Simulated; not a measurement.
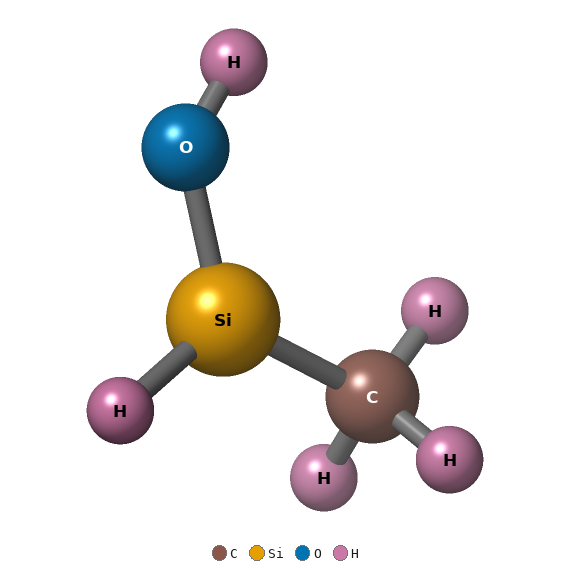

Every bond is drawn as one stick, whatever its order.

State: charge +1, singlet. Computed geometry: PBE0-D4/def2-TZVP optimisation. No frequency run is at hand to confirm it as a minimum.

Count the atoms of each element.

Answer. CH5OSi(+), 8 atoms: 1 carbon, 5 hydrogen, 1 oxygen and 1 silicon.

Count the bonded pairs by element.

Answer. 3 C–H, 1 C–Si, 1 O–Si, 1 O–H, 1 Si–H. Sticks follow a distance rule.

Cost: the PBE0-D4/def2-TZVP run behind this (8 atoms in its input) needed 16 s (wall time) on 2 threads of Arm Neoverse V2. The host was shared, and the program was a development build.
